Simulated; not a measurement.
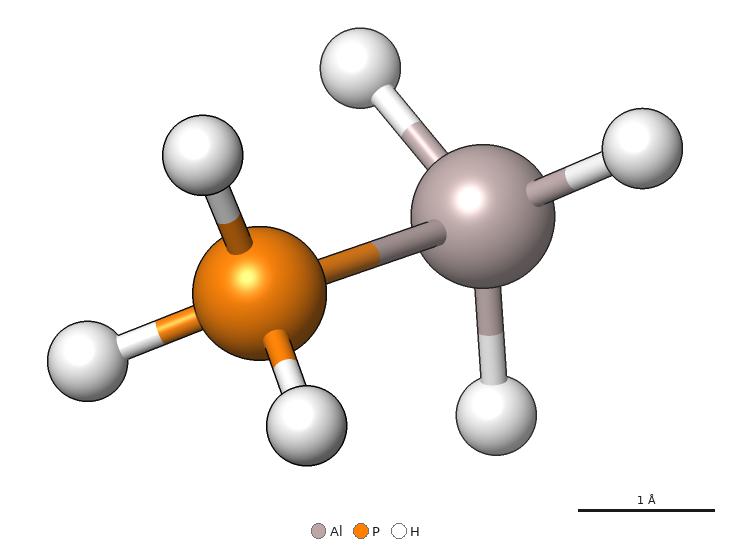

Source: calculation with the program.

Rendered structure (ball-and-stick style).

State: charge +1, doublet. Geometry: the geometry of the neutral molecule.

Description:

Formula AlH6P(+). It is an open-shell species. Coordination: 1 Al tetrahedral; 1 P tetrahedral.

Time and hardware: the PBE-D4/def2-TZVPP run behind this (8 atoms in its input) took 6.5 s of wall time on 4 threads of Arm Neoverse V1. The host was shared, so the time is rough. The program was a development build.
